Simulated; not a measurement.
# AgRuC4N4: a trial structure relaxed

Aim: relax a trial structure of AgRuC4N4 and see where it ends.

Program: an electronic-structure code. Level of theory: DFT PBE, scalar-relativistic, plane waves, PAW. These are calculated values, not measurements.

**1. Starting point**

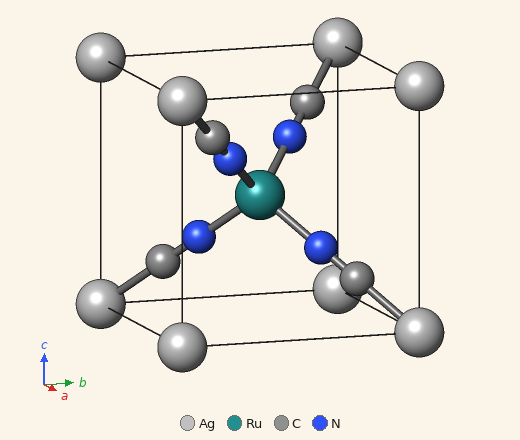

The starting structure, seen slightly off an axis (silver light grey, ruthenium teal, carbon grey, nitrogen blue). Atoms on the faces are drawn again on the opposite ones.

Structure file:

```cif
data_structure
_symmetry_space_group_name_H-M 'P-43m'
_symmetry_Int_Tables_number 215
_cell_length_a 5.9779
_cell_length_b 5.9779
_cell_length_c 5.9779
_cell_angle_alpha 90.000
_cell_angle_beta 90.000
_cell_angle_gamma 90.000
_cell_volume 213.62
loop_
_atom_site_label
_atom_site_type_symbol
_atom_site_symmetry_multiplicity
_atom_site_Wyckoff_symbol
_atom_site_fract_x
_atom_site_fract_y
_atom_site_fract_z
_atom_site_occupancy
Ag1 Ag 1 a 0.00000 0.00000 0.00000 1
Ru1 Ru 1 b 0.50000 0.50000 0.50000 1
C1 C 4 e 0.19529 0.19529 0.19529 1
N1 N 4 e 0.30829 0.30829 0.30829 1
```

A structure generator made this guess: two interpenetrating cyanide-bridged diamond nets (P-43m, No. 215). Its size is a rough estimate.

**2. The guess as it stands, on a coarse mesh**

File input.yaml:

```yaml
crystal:
  lattice:
    - [5.97788469, 0.0, 0.0]
    - [0.0, 5.97788469, 0.0]
    - [0.0, 0.0, 5.97788469]
  atoms:
    - { symbol: Ag, position: [0.0, 0.0, 0.0] }
    - { symbol: Ru, position: [0.5, 0.5, 0.5], spin: 1.0 }
    - { symbol: C, position: [0.19528685, 0.19528685, 0.19528685] }
    - { symbol: C, position: [0.19528685, 0.80471315, 0.80471315] }
    - { symbol: C, position: [0.80471315, 0.19528685, 0.80471315] }
    - { symbol: C, position: [0.80471315, 0.80471315, 0.19528685] }
    - { symbol: "N", position: [0.30828665, 0.30828665, 0.30828665] }
    - { symbol: "N", position: [0.30828665, 0.69171335, 0.69171335] }
    - { symbol: "N", position: [0.69171335, 0.30828665, 0.69171335] }
    - { symbol: "N", position: [0.69171335, 0.69171335, 0.30828665] }
basis:
  ecutwfc: 420
kpoints:
  mp_grid: { grid: [4, 4, 4] }
hamiltonian:
  xc: pbe
scf:
  occupations: { method: gaussian, width: 0.1 }
  lower_state_search: "off"
output:
  forces: true
  stress: true
  eigenvalues: true
  populations: true
magnetization:
  spin_polarized: true
```

Launch:

```sh
> dft run input.yaml --threads 1 --pin off --max-ram 2560MiB --backend cpu --events-out ev --progress --plain --runs-dir out
```

Output, shortened:

```text
[...]
SCF converged after 19 iterations
Magnetization: 1.0000 μB (36.0000 up, 35.0000 down)
Absolute magnetization: 1.1187 μB (∫|ρ↑−ρ↓|, with the PAW one-centre terms)
Spin contamination: 0.0310 ħ² per cell (⟨S²⟩ above its minimum at these occupations)
[...]
Free energy (F): -16000.360327 eV
[...]
E sigma→0 (E₀):  -16000.338017 eV
Entropy (-TS):   -0.044620 eV (-4.462 meV/atom)
Fermi energy:    1.784511 eV
[...]
--- Forces (eV/Å), atoms counted from 1 ---
  atom   1  Ag     0.00000000    -0.00000000     0.00000000
  atom   2  Ru    -0.00000000    -0.00000000    -0.00000000
  atom   3  C      0.01673603     0.01673603     0.01673603
[...]
  atom   8  N      1.12938753    -1.12938753    -1.12938753
[...]
--- Stress (GPa, compression-positive) ---
        2.655051      -0.000000       0.000000
        0.000000       2.655051      -0.000000
        0.000000      -0.000000       2.655051
  P = ⅓ Tr σ = 2.6551 GPa (26.551 kbar)
--- Band table (eV; the first three rows and the last of 20) ---
[...]
--- Löwdin populations: 10 sites ---
  site symbol       q [e]    m [muB]
     0     Ag     17.9414    -0.0268
     1     Ru     14.9772     0.7967
     2      C      4.1450     0.0187
     3      C      4.1450     0.0187
     4      C      4.1450     0.0187
     5      C      4.1450     0.0187
     6      N      5.2186     0.0287
     7      N      5.2186     0.0287
     8      N      5.2186     0.0287
     9      N      5.2186     0.0287
  spilling = 0.008830 (of n_electrons = 71.000000)
```

Run time: 37 s. Hardware: 1 thread of Intel Xeon Platinum 8259CL at 2.50GHz (Skylake/Cascade Lake), shared host; peak memory 0.54 GiB.

Per atom:

```csv
atom,moment in the atom's sphere (μB),Löwdin electrons
Ag1,-0.03,17.94
Ru2,0.57,14.98
C3,0.01,4.14
C4,0.01,4.14
C5,0.01,4.14
C6,0.01,4.14
N7,0.00,5.22
N8,0.00,5.22
N9,0.00,5.22
N10,0.00,5.22
```

The Löwdin counts miss 0.63 of the 71 electrons, which the atomic orbitals do not span, so they are no charges.

Read-out: pressure 2.7 GPa, largest force 1.96 eV/Å, gap on this mesh none (metal). A cheap, loose relaxation comes first.

**3. A loose first relaxation**

Edit input.yaml of step 2 so:

```diff
@@ -32 +32,6 @@
   spin_polarized: true
+relax:
+  adjacent_minimum: "off"
+  f_tol: 0.04
+  max_steps: 70
+  cell: { stress_tol: 0.4 }
```

Launch:

```sh
> dft run input.yaml --threads 1 --pin off --max-ram 2560MiB --backend cpu --events-out ev --progress --plain --runs-dir out
```

Output:

```text
Warning: RAYON_NUM_THREADS=1 ignored (pool sized by the plan → 1); use --threads N
Engine: dft, x86_64-unknown-linux-gnu
Pseudopotentials: kind: paw
Pseudopotential: Ag, paw, valence charge 19, recommended cutoff 420 eV (normal), Ag.paw
Pseudopotential: Ru, paw, valence charge 16, recommended cutoff 420 eV (normal), Ru.paw
Pseudopotential: C, paw, valence charge 4, recommended cutoff 420 eV (normal), C.paw
Pseudopotential: N, paw, valence charge 5, recommended cutoff 420 eV (normal), N.paw
Functional definition: PBE
  parameter kappa = 0.804
  parameter beta = 0.06672455060314922
  exchange = pbe_x(kappa = kappa, mu = beta*pi^2/3)
  correlation = pbe_c(beta = beta)
Crystal: 10 atoms, lattice volume = 213.620 Å³
Basis set: ecut = 420 eV, 4139 PW (Γ), exchange–correlation on 80×80×80 points (8 copies of the dense FFT grid, shifted against one another)
Bands: 46, of which v1, the nominal top of the filled ones, is band 36 counted from 1 (35 counted from 0)
Symmetry: 24 space group operations
Space group: P-43m (ITA 215), of the structure as read, at distance tolerance 6.0e-5 Å
Magnetic group: BNS 215.70 (UNI 1572), of the structure as read, at distance tolerance 6.0e-5 Å
k-points: 10 of 64 (time reversal used)
Non-local potential: Ag, projectors of the file, l = 0: 3, l = 1: 2, l = 2: 2, l = 3: 1
Non-local potential: Ru, projectors of the file, l = 0: 3, l = 1: 2, l = 2: 2, l = 3: 1
Non-local potential: C, projectors of the file, l = 0: 2, l = 1: 2, l = 2: 1
Non-local potential: N, projectors of the file, l = 0: 2, l = 1: 2, l = 2: 1
PAW form: soft (Blöchl's): semilocal exchange-correlation on the pseudo side does not see the compensation charge
PAW one-centre angular grid: Ag, 590 points (default); XC on 64 Gauss nodes
PAW one-centre angular grid: Ru, 590 points (default); XC on 64 Gauss nodes
PAW one-centre angular grid: C, 110 points (default); XC on 64 Gauss nodes
PAW one-centre angular grid: N, 110 points (default); XC on 64 Gauss nodes
Initial density: superposition of atomic densities (chi_scale 0.1, normalization cell, long waves kept (reshape's long-wave potential 0.19 eV rms))
Starting moments: Σ|m| = 1 μB on 1 of 10 sites
Initial wavefunctions: pseudopotential atomic-orbital guess
Functional: x = pbe(κ = 0.804, μ = 0.2195149727645171), c = pbe(β = 0.06672455060314922)
SCF iter   1: F=—  HF=-16008.044608 eV  |F-HF|=—  |Δ(HF+E_count)|=         —  Δρ=5.79e-2 (↑5.79e-2 ↓5.31e-2)  dr2=4.08e1  dr2_m=1.15e-1  M=0.994 μB ∫|m|=0.995 μB  β_m=0.30  ethr=3.10e-3  ⟨swp⟩=5.8  Hψ=3628  notcnv=0  defer=1
preconditioner: auto → none  [metal: Δε(μ)=0.008 eV  Ē_g=11.062 eV  σ=0.100 eV  W_gap=0.04  n_scr=32 (ndim 8)  ℏωp=18.8 eV  f_vac=0.258  D(μ)=11.59/eV (n_scr^D=92)  sad-step TF]
SCF iter   2: F=—  HF=-16002.857942 eV  |F-HF|=—  |Δ(HF+E_count)|=    5.19e0  Δρ=3.31e-2 (↑3.07e-2 ↓3.31e-2)  dr2=1.03e1  dr2_m=4.83e-2  M=1.000 μB ∫|m|=1.002 μB  β_m=0.30  ethr=3.10e-3  ⟨swp⟩=3.0  Hψ=1986  notcnv=0  defer=40
SCF iter   3: F=—  HF=-16000.587142 eV  |F-HF|=—  |Δ(HF+E_count)|=    2.27e0  Δρ=1.54e-2 (↑1.27e-2 ↓1.54e-2)  dr2=1.08e0  dr2_m=2.77e-2  M=1.000 μB ∫|m|=1.050 μB  β_m=0.30  ethr=3.10e-3  ⟨swp⟩=3.0  Hψ=1883  notcnv=0  defer=48
SCF iter   4: F=—  HF=-16000.397770 eV  |F-HF|=—  |Δ(HF+E_count)|=   1.89e-1  Δρ=7.83e-3 (↑6.18e-3 ↓7.83e-3)  dr2=4.90e-1  dr2_m=1.61e-2  M=1.000 μB ∫|m|=1.036 μB  β_m=0.30  ethr=1.52e-3  ⟨swp⟩=2.2  Hψ=1618  notcnv=0  defer=47
SCF iter   5: F=—  HF=-16000.351040 eV  |F-HF|=—  |Δ(HF+E_count)|=   4.67e-2  Δρ=4.41e-3 (↑3.72e-3 ↓4.41e-3)  dr2=1.05e-1  dr2_m=9.19e-3  M=1.000 μB ∫|m|=1.083 μB  β_m=1.00  ethr=6.90e-4  ⟨swp⟩=2.0  Hψ=1351  notcnv=0  defer=47
SCF iter   6: F=—  HF=-16000.361703 eV  |F-HF|=—  |Δ(HF+E_count)|=   1.07e-2  Δρ=1.85e-3 (↑1.81e-3 ↓1.85e-3)  dr2=3.80e-2  dr2_m=1.64e-4  M=1.000 μB ∫|m|=1.090 μB  β_m=0.30  ethr=1.48e-4  ⟨swp⟩=2.0  Hψ=1637  notcnv=0  defer=49
SCF iter   7: F=—  HF=-16000.360144 eV  |F-HF|=—  |Δ(HF+E_count)|=   1.56e-3  Δρ=7.47e-4 (↑7.47e-4 ↓3.85e-4)  dr2=5.05e-3  dr2_m=2.61e-4  M=1.000 μB ∫|m|=1.110 μB  β_m=1.00  ethr=5.35e-5  ⟨swp⟩=2.2  Hψ=1077  notcnv=0  defer=49
SCF iter   8: F=—  HF=-16000.360233 eV  |F-HF|=—  |Δ(HF+E_count)|=   8.87e-5  Δρ=4.00e-4 (↑4.00e-4 ↓3.87e-4)  dr2=2.76e-3  dr2_m=1.38e-5  M=1.000 μB ∫|m|=1.108 μB  β_m=0.30  ethr=7.11e-6  ⟨swp⟩=2.0  Hψ=1251  notcnv=0  defer=49
SCF iter   9: F=—  HF=-16000.360140 eV  |F-HF|=—  |Δ(HF+E_count)|=   9.33e-5  Δρ=1.91e-4 (↑1.91e-4 ↓1.04e-4)  dr2=2.23e-4  dr2_m=1.42e-5  M=1.000 μB ∫|m|=1.114 μB  β_m=1.00  ethr=3.89e-6  ⟨swp⟩=1.9  Hψ=1149  notcnv=0  defer=49
SCF iter  10: F=—  HF=-16000.360211 eV  |F-HF|=—  |Δ(HF+E_count)|=   7.10e-5  Δρ=5.40e-5 (↑3.71e-5 ↓5.40e-5)  dr2=2.85e-5  dr2_m=1.36e-6  M=1.000 μB ∫|m|=1.115 μB  β_m=1.00  ethr=3.14e-7  ⟨swp⟩=2.0  Hψ=1367  notcnv=0  defer=49
SCF iter  11: F=—  HF=-16000.360269 eV  |F-HF|=—  |Δ(HF+E_count)|=   5.79e-5  Δρ=1.80e-5 (↑1.80e-5 ↓1.64e-5)  dr2=5.00e-7  dr2_m=4.18e-7  M=1.000 μB ∫|m|=1.116 μB  β_m=0.30  ethr=4.01e-8  ⟨swp⟩=2.3  Hψ=1418  notcnv=0  defer=48
Mixer restart at iter 11: flushing history
spin-set hold released at iteration 11 (site moments contracting): the magnetisation degrees of freedom join the quasi-Newton model from the next iteration; the mixer history was flushed
SCF iter  12: F=—  HF=-16000.360297 eV  |F-HF|=—  |Δ(HF+E_count)|=   2.87e-5  Δρ=1.99e-5 (↑1.99e-5 ↓1.35e-5)  dr2=1.04e-6  dr2_m=4.56e-7  M=1.000 μB ∫|m|=1.116 μB  β_m=0.65  ethr=7.05e-10  ⟨swp⟩=2.7  Hψ=1616  notcnv=0  defer=48
SCF iter  13: F=—  HF=-16000.360357 eV  |F-HF|=—  |Δ(HF+E_count)|=   5.96e-5  Δρ=1.27e-4 (↑1.27e-4 ↓1.03e-4)  dr2=3.01e-4  dr2_m=4.05e-7  M=1.000 μB ∫|m|=1.116 μB  β_m=0.39  ethr=7.05e-10  ⟨swp⟩=3.3  Hψ=2317  notcnv=0  defer=48  recentre
SCF iter  14: F=—  HF=-16000.360327 eV  |F-HF|=—  |Δ(HF+E_count)|=   3.03e-5  Δρ=1.42e-5 (↑1.42e-5 ↓7.22e-6)  dr2=4.11e-7  dr2_m=1.83e-7  M=1.000 μB ∫|m|=1.117 μB  β_m=0.37  ethr=7.05e-10  ⟨swp⟩=3.2  Hψ=2094  notcnv=0  defer=48
SCF iter  15: F=—  HF=-16000.360327 eV  |F-HF|=—  |Δ(HF+E_count)|=   2.08e-8  Δρ=7.75e-6 (↑7.22e-6 ↓7.75e-6)  dr2=2.42e-8  dr2_m=1.05e-7  M=1.000 μB ∫|m|=1.117 μB  β_m=0.54  ethr=1.41e-10  ⟨swp⟩=10.6  Hψ=3983  notcnv=0
iter 16 did not close the SCF: its close was put off for a magnetic moment that had not settled (scf_convergence_deferred on its scf_iter line)
SCF iter  16: F=-16000.360327 eV  HF=-16000.360327 eV  |F-HF|=5.33e-8  |Δ(HF+E_count)|=   7.30e-8  Δρ=3.46e-6 (↑3.11e-6 ↓3.46e-6)  dr2=6.39e-8  dr2_m=1.09e-8  M=1.000 μB ∫|m|=1.117 μB  β_m=0.46  ethr=3.41e-11  ⟨swp⟩=4.1  Hψ=3032  notcnv=0
iter 17 did not close the SCF: its close was put off for a magnetic moment that had not settled (scf_convergence_deferred on its scf_iter line)
SCF iter  17: F=-16000.360327 eV  HF=-16000.360327 eV  |F-HF|=1.26e-8  |Δ(HF+E_count)|=   2.08e-9  Δρ=1.99e-6 (↑1.99e-6 ↓1.36e-6)  dr2=1.54e-8  dr2_m=2.76e-9  M=1.000 μB ∫|m|=1.117 μB  β_m=0.38  ethr=3.41e-11  ⟨swp⟩=2.0  Hψ=3033  notcnv=0
iter 18 did not close the SCF: its close was put off for a magnetic moment that had not settled (scf_convergence_deferred on its scf_iter line)
SCF iter  18: F=-16000.360327 eV  HF=-16000.360327 eV  |F-HF|=2.11e-10  |Δ(HF+E_count)|=   1.42e-9  Δρ=7.52e-7 (↑6.99e-7 ↓7.52e-7)  dr2=3.17e-10  dr2_m=9.68e-10  M=1.000 μB ∫|m|=1.117 μB  β_m=0.69  ethr=2.17e-11  ⟨swp⟩=2.0  Hψ=2719  notcnv=0
SCF iter  19: F=-16000.360327 eV  HF=-16000.360327 eV  |F-HF|=5.46e-12  |Δ(HF+E_count)|=  7.24e-10  Δρ=1.16e-7 (↑1.16e-7 ↓1.15e-7)  dr2=8.70e-12  dr2_m=2.39e-11  M=1.000 μB ∫|m|=1.117 μB  ethr=1.00e-12  ⟨swp⟩=1.0  Hψ=2455  notcnv=0
SCF 1 converged in 19 iterations: F = -16000.360327 eV  dr2 = 8.70e-12
relax step   1: F+E_penalty+E_count = -16000.36032682 eV  Δ(F+E_penalty+E_count) = +0.000e0 eV  max|allowed force component| = 1.129e0 eV/Å  Δτ_max = 0.0000 Å  P = +2.655 GPa  Ω = 213.620 Å³  (19 SCF iters, dr2 threshold 1.00e-7 eV, accepted)
[... 22 lines left out ...]
relax step   2: F+E_penalty+E_count = -16000.68043639 eV  Δ(F+E_penalty+E_count) = -3.201e-1 eV  max|allowed force component| = 2.630e-1 eV/Å  Δτ_max = 0.0505 Å  P = +0.755 GPa  Ω = 218.930 Å³  energy of the carried Pulay correction = -9.323e-3 eV  (12 SCF iters, dr2 threshold 1.00e-6 eV, accepted)
[... 16 lines left out ...]
relax step   3: F+E_penalty+E_count = -16000.73756329 eV  Δ(F+E_penalty+E_count) = -5.713e-2 eV  max|allowed force component| = 3.482e-2 eV/Å  Δτ_max = 0.0338 Å  P = +0.406 GPa  Ω = 222.281 Å³  energy of the carried Pulay correction = -1.509e-2 eV  (10 SCF iters, dr2 threshold 1.00e-6 eV, accepted)
[... 16 lines left out ...]
relax step   4: F+E_penalty+E_count = -16000.73774957 eV  Δ(F+E_penalty+E_count) = -1.863e-4 eV  max|allowed force component| = 1.752e-2 eV/Å  Δτ_max = 0.0060 Å  P = +0.023 GPa  Ω = 224.309 Å³  energy of the carried Pulay correction = -1.854e-2 eV  (9 SCF iters, dr2 threshold 4.11e-7 eV, accepted)
[... 13 lines left out ...]
relax step   5: F+E_penalty+E_count = -16000.76104174 eV  Δ(F+E_penalty+E_count) = -2.329e-2 eV  max|allowed force component| = 1.863e-2 eV/Å  Δτ_max = 0.0000 Å  P = +0.164 GPa  Ω = 224.309 Å³  stress off target by 1.64e-1 GPa  SCF on the basis re-selected at this cell (its energy is not comparable with the rows above)  (8 SCF iters)
basis re-selected at this cell: Δ(F+E_penalty+E_count) = -2.329e-2 eV, ΔP = +0.141 GPa vs the last step (what re-selecting the basis moved, of the pressure what is left beyond the Pulay correction that the steps carried, after the strain that the cell walked since its last selection, with what the two solves' SCF thresholds leave and, on support functions, any second-order correction that the steps lacked; it is no measure of the basis error at this ecutwfc). The dense FFT grid was sized anew with the basis: this SCF ran on 45×45×45 points, the steps before it on 40×40×40, so part of this shift can come from that change (see relax.cell in the input reference). This SCF's stress stands 1.64e-1 GPa from its target on what of the cell is left free (relax.cell.stress_tol is 4.00e-1 GPa) and its largest allowed force component is 1.86e-2 eV/Å (relax.f_tol is 4.00e-2 eV/Å): within both
SCF converged after 8 iterations
Magnetization: 1.0000 μB (36.0000 up, 35.0000 down)
Absolute magnetization: 1.0674 μB (∫|ρ↑−ρ↓|, with the PAW one-centre terms)
Spin contamination: 0.0177 ħ² per cell (⟨S²⟩ above its minimum at these occupations)
Per-site moments (μB) at R_I (Å): [(-0.017804298091468027, 0.8851372308098021), (0.49153030881691057, 0.7973821053879027), (0.011973184318997897, 0.48803325478781967), (0.011973184318997911, 0.4880332547878196), (0.011973184318997892, 0.4880332547878196), (0.011973184318997932, 0.4880332547878196), (0.00476724967793843, 0.48803325478781967), (0.004767249677938454, 0.4880332547878196), (0.004767249677938454, 0.4880332547878196), (0.004767249677938401, 0.4880332547878196)]
Free energy (F): -16000.761042 eV
Harris-Foulkes:  -16000.761042 eV  (|F-HF|=2.13e-10)
Internal energy: -16000.714225 eV  (E = F + TS)
E sigma→0 (E₀):  -16000.737634 eV
Entropy (-TS):   -0.046816 eV (-4.682 meV/atom)
Fermi energy:    1.575426 eV
--- Per-component energies (eV) ---
  E_band       = -1167.026742
  E_kinetic    = 1882.576606
  E_local      = -9889.100756  (includes V_loc(G=0)·N_el)
  E_nonlocal   = 725.981677
  E_hartree    = 3918.114983
  E_xc         = -789.063939
  E_vxc        = -991.173139  (∫ρ·V_xc dr)
  E_paw        = -8266.361935  (= ΣΔE_a)
  E_vpaw       = -731.540689  (= ΣTr[D̂ρ^β])
  E_aug_tail   = 0.000499  (compensation charges beyond the density's cutoff)
  E_ewald      = -3582.861360
  E_smearing   = -0.046816  (= −TS)
  E_closure    = -0.000000  (closes the sum)
  Σ components = -16000.761042   (vs F -16000.761042, Δ=0.00e0)
--- Forces (eV/Å), atoms counted from 1 ---
  atom   1  Ag    -0.00000000     0.00000000     0.00000000
  atom   2  Ru     0.00000000    -0.00000000    -0.00000000
  atom   3  C      0.01863064     0.01863064     0.01863064
  atom   4  C      0.01863064    -0.01863064    -0.01863064
  atom   5  C     -0.01863064     0.01863064    -0.01863064
  atom   6  C     -0.01863064    -0.01863064     0.01863064
  atom   7  N     -0.01144056    -0.01144056    -0.01144056
  atom   8  N     -0.01144056     0.01144056     0.01144056
  atom   9  N      0.01144056    -0.01144056     0.01144056
  atom  10  N      0.01144056     0.01144056    -0.01144056
  max |Σ_I F_I| component: 1.56e-17 eV/Å
--- Stress (GPa, compression-positive) ---
        0.164179       0.000000       0.000000
        0.000000       0.164179       0.000000
       -0.000000       0.000000       0.164179
  P = ⅓ Tr σ = 0.1642 GPa (1.642 kbar)
--- Band table (eV; the first three rows and the last of 20) ---
  k-point 0 ↑: bands = ["-89.7135", "-72.4832", "-53.1748", "-53.1748", "-53.1748", "-42.5220", "-42.5220", "-42.5220", "-16.5868", "-16.4707", "-16.4707", "-16.4707", "-7.2317", "-6.9906", "-6.9906", "-6.9906", "-4.0527", "-3.9344", "-3.9344", "-3.9344", "-3.8121", "-3.8121", "-2.8898", "-2.8898", "-2.8898", "-2.4246", "-2.4246", "-2.4246", "-2.0047", "-2.0047", "0.1188", "0.1188", "0.1188", "0.2771", "0.2771", "1.3915", "1.3915", "1.3915", "5.8694", "5.8694", "5.8694", "6.2106", "6.2106", "6.2106", "6.3364", "6.3365"]
[... 3 lines left out ...]
--- Relaxed structure (4 steps of the walk, 4 accepted, 1 SCFs on fresh bases) ---
  F+E_penalty+E_count = -16000.76104174 eV   max|allowed force component| = 1.863e-2 eV/Å   (the final SCF, on the basis selected at the relaxed cell)
  cell:  # Å, volume = 224.3093 Å³
    - [6.075971503979308, 3.209883240645393e-33, 6.29137115166497e-33]
    - [2.9530925813937618e-33, 6.075971503979308, 1.3321015448678382e-33]
    - [5.7777898331617076e-33, 1.3321015448678382e-33, 6.075971503979308]
  atoms:
    - { symbol: Ag, position: [2.6117116828814643e-19, 3.046996963361711e-19, 4.715590538535985e-20] }
    - { symbol: Ru, position: [0.5, 0.5, 0.5] }
    - { symbol: C, position: [0.20389674834091712, 0.20389674834091712, 0.20389674834091712] }
    - { symbol: C, position: [0.20389674834091712, 0.7961032516590829, 0.7961032516590829] }
    - { symbol: C, position: [0.7961032516590829, 0.20389674834091712, 0.7961032516590829] }
    - { symbol: C, position: [0.7961032516590829, 0.7961032516590829, 0.20389674834091712] }
    - { symbol: N, position: [0.31631817890534114, 0.31631817890534114, 0.3163181789053412] }
    - { symbol: N, position: [0.31631817890534114, 0.6836818210946589, 0.6836818210946589] }
    - { symbol: N, position: [0.6836818210946589, 0.31631817890534114, 0.6836818210946589] }
    - { symbol: N, position: [0.6836818210946589, 0.6836818210946589, 0.31631817890534114] }
--- Löwdin populations: 10 sites ---
  site symbol       q [e]    m [muB]
     0     Ag     18.0740    -0.0156
     1     Ru     14.9608     0.7095
     2      C      4.1233     0.0342
     3      C      4.1233     0.0342
     4      C      4.1233     0.0342
     5      C      4.1233     0.0342
     6      N      5.2174     0.0307
     7      N      5.2174     0.0307
     8      N      5.2174     0.0307
     9      N      5.2174     0.0307
  spilling = 0.008488 (of n_electrons = 71.000000)
```

It took 2.2 min on 1 thread of Intel Xeon Platinum 8259CL at 2.50GHz (Skylake/Cascade Lake), shared host; peak memory 0.6 GiB.

Step by step:

```csv
step,energy from step 1 (eV/cell),largest force component (eV/Å),pressure (GPa),volume (Å³)
1,0.0000,1.1294,2.66,213.62
2,-0.3201,0.2630,0.76,218.93
3,-0.3772,0.0348,0.41,222.28
4,-0.3774,0.0175,0.02,224.31
5,-0.4007,0.0186,0.16,224.31
```

Step 1 is the start. Step 5 repeats the geometry before it on a plane-wave basis chosen anew for that cell, so its energy need not be comparable with the rows above.

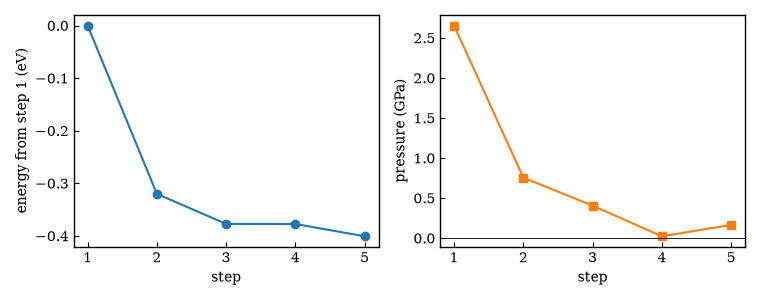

Energy and pressure along the relaxation.

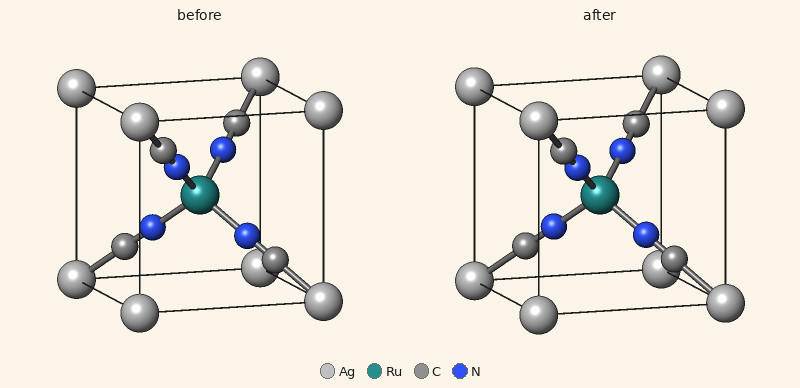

The structure before (left) and after (right) the relaxation, drawn at the same scale.

|  | before | after | change |
| --- | --- | --- | --- |
| a (Å) | 5.978 | 6.076 | +1.6 % |
| b (Å) | 5.978 | 6.076 | +1.6 % |
| c (Å) | 5.978 | 6.076 | +1.6 % |
| volume (Å³/atom) | 21.36 | 22.43 | +5.0 % |
| shortest distance (Å) | 1.170 | 1.183 | +1.1 % |
| space group (0.01 Å) | P-43m | P-43m | same |

The run keeps the 24 symmetry operations of the start, so it could not have lowered the symmetry.

Site by site:

```csv
atom,moment in the atom's sphere (μB),Löwdin electrons
Ag1,-0.02,18.07
Ru2,0.49,14.96
C3,0.01,4.12
C4,0.01,4.12
C5,0.01,4.12
C6,0.01,4.12
N7,0.00,5.22
N8,0.00,5.22
N9,0.00,5.22
N10,0.00,5.22
```

The Löwdin counts miss 0.60 of the 71 electrons, which the atomic orbitals do not span, so they are no charges.

(Continued in part 2 of 3.)
